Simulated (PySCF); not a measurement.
## Run report: C4H4F, property calculation

System: C4H4F, multiplicity 2.
Method: PBE/6-31G*, UKS (PySCF 2.14.0).

The geometry comes from this level: GFN2-xTB.

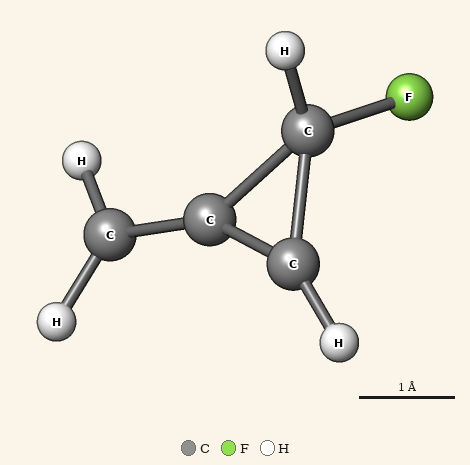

Fig. 1: The structure (ball-and-stick view, seen at a tilt).

## Input (input.py)
```python
from pyscf import gto, dft

mol = gto.M(
    atom='''
C      0.556562     1.815006     2.363348
C      0.053252     0.076742     0.572682
C     -0.865230    -2.207125    -0.182340
C      0.211101    -0.582357    -2.156612
F     -1.394278     0.584851    -3.862128
H      0.230736     1.408829     4.328493
H      1.288755     3.647228     1.875213
H     -2.067285    -3.772611     0.171568
H      1.986386    -0.970544    -3.110225
''',
    unit='bohr',
    verbose=3,
    charge=0,
    basis='6-31g*',
    max_memory=1860,
    spin=1,
)

myscf = dft.UKS(mol, xc='pbe')
myscf = myscf.density_fit(auxbasis='cc-pvqz-jkfit')
myscf.grids.level = 4
myscf.conv_tol = 1e-10
myscf.kernel()
if not myscf.converged:
    myscf = myscf.newton().run(myscf.mo_coeff, myscf.mo_occ)

e_final = myscf.e_tot
print('E(%s) = %.9f' % ('PBE', e_final))
dip = myscf.dip_moment()
pop, q = myscf.mulliken_pop()
quad = myscf.quad_moment()
```

Machine: 1 thread of Arm Neoverse V1, 24 GiB of memory available, shared host.

Run as:
```bash
OMP_NUM_THREADS=1 python input.py
```

## What the program printed
```
WARN: HOMO -0.225981318954656 >= LUMO -0.225981318954655

converged SCF energy = -254.228517571083  <S^2> = 0.76347553  2S+1 = 2.0134304
E(PBE) = -254.228517571
Dipole moment(X, Y, Z, Debye):  0.63970, -0.51138,  1.45208
 ** Mulliken pop       alpha | beta **
pop of  0 C 1s        0.99811 | 0.99803
pop of  0 C 2s        0.34979 | 0.33788
pop of  0 C 3s        0.33647 | 0.28658
pop of  0 C 2px       0.43307 | 0.15225
pop of  0 C 2py       0.39061 | 0.34143
pop of  0 C 2pz       0.38063 | 0.36947
pop of  0 C 3px       0.30989 | 0.10137
pop of  0 C 3py       0.17736 | 0.13770
pop of  0 C 3pz       0.15626 | 0.14417
pop of  0 C 3dxy      0.00175 | 0.00240
pop of  0 C 3dyz      0.00307 | 0.00313
pop of  0 C 3dz^2     0.00520 | 0.00558
pop of  0 C 3dxz      0.00135 | 0.00153
pop of  0 C 3dx2-y2    0.00162 | 0.00246
pop of  1 C 1s        0.99785 | 0.99790
pop of  1 C 2s        0.33684 | 0.34533
pop of  1 C 3s        0.21834 | 0.23882
pop of  1 C 2px       0.28891 | 0.34423
pop of  1 C 2py       0.35649 | 0.37493
pop of  1 C 2pz       0.36196 | 0.36623
pop of  1 C 3px       0.14457 | 0.18587
pop of  1 C 3py       0.03920 | 0.06217
pop of  1 C 3pz       0.05133 | 0.06461
pop of  1 C 3dxy      0.00573 | 0.00129
pop of  1 C 3dyz      0.00622 | 0.00625
pop of  1 C 3dz^2     0.00683 | 0.00674
pop of  1 C 3dxz      0.00528 | 0.00200
pop of  1 C 3dx2-y2    0.00523 | 0.00217
pop of  2 C 1s        0.99810 | 0.99801
pop of  2 C 2s        0.34929 | 0.33691
pop of  2 C 3s        0.32397 | 0.28483
pop of  2 C 2px       0.41643 | 0.21101
pop of  2 C 2py       0.39626 | 0.30449
pop of  2 C 2pz       0.37353 | 0.35473
pop of  2 C 3px       0.21564 | 0.08746
pop of  2 C 3py       0.13148 | 0.06521
pop of  2 C 3pz       0.16474 | 0.15051
pop of  2 C 3dxy      0.00444 | 0.00580
pop of  2 C 3dyz      0.00489 | 0.00491
pop of  2 C 3dz^2     0.00422 | 0.00406
pop of  2 C 3dxz      0.00150 | 0.00157
pop of  2 C 3dx2-y2    0.00312 | 0.00346
pop of  3 C 1s        0.99793 | 0.99794
pop of  3 C 2s        0.33846 | 0.34031
pop of  3 C 3s        0.23173 | 0.23852
pop of  3 C 2px       0.33651 | 0.33955
pop of  3 C 2py       0.34864 | 0.35550
pop of  3 C 2pz       0.32199 | 0.31747
pop of  3 C 3px       0.10153 | 0.10214
pop of  3 C 3py       0.14474 | 0.15144
pop of  3 C 3pz       0.08110 | 0.07570
pop of  3 C 3dxy      0.00459 | 0.00410
pop of  3 C 3dyz      0.00927 | 0.00913
pop of  3 C 3dz^2     0.00876 | 0.00869
pop of  3 C 3dxz      0.01388 | 0.01161
pop of  3 C 3dx2-y2    0.00602 | 0.00512
pop of  4 F 1s        0.99859 | 0.99859
pop of  4 F 2s        0.46700 | 0.46619
pop of  4 F 3s        0.51808 | 0.51917
pop of  4 F 2px       0.54629 | 0.54615
pop of  4 F 2py       0.57023 | 0.55750
pop of  4 F 2pz       0.53841 | 0.53520
pop of  4 F 3px       0.33150 | 0.33179
pop of  4 F 3py       0.35020 | 0.34763
pop of  4 F 3pz       0.32844 | 0.32805
pop of  4 F 3dxy      0.00133 | 0.00134
pop of  4 F 3dyz      0.00162 | 0.00162
pop of  4 F 3dz^2     0.00144 | 0.00145
pop of  4 F 3dxz      0.00208 | 0.00206
pop of  4 F 3dx2-y2    0.00116 | 0.00118
pop of  5 H 1s        0.25746 | 0.26856
pop of  5 H 2s        0.14262 | 0.16103
pop of  6 H 1s        0.25731 | 0.26908
pop of  6 H 2s        0.14015 | 0.15998
pop of  7 H 1s        0.25524 | 0.26579
pop of  7 H 2s        0.15178 | 0.16567
pop of  8 H 1s        0.27062 | 0.26177
pop of  8 H 2s        0.16576 | 0.15752
In total            19.00000 | 18.00000
 ** Mulliken atomic charges   ( Nelec_alpha | Nelec_beta ) **
charge of  0C =     -0.42914  (     3.54518      2.88396 )
charge of  1C =      0.17670  (     2.82477      2.99853 )
charge of  2C =     -0.20056  (     3.38760      2.81296 )
charge of  3C =      0.09764  (     2.94514      2.95722 )
charge of  4F =     -0.29431  (     4.65639      4.63792 )
charge of  5H =      0.17034  (     0.40007      0.42959 )
charge of  6H =      0.17348  (     0.39746      0.42906 )
charge of  7H =      0.16153  (     0.40701      0.43146 )
charge of  8H =      0.14433  (     0.43638      0.41929 )
Traceless quadrupole moment (Debye*A):
```

## Summary

```tsv
quantity	value
outcome	converged
total energy	−254.228518 hartree
basis functions	78
⟨S²⟩	0.763
dipole moment	1.67 D
wall time	28 s
peak memory	0.38 GiB
```
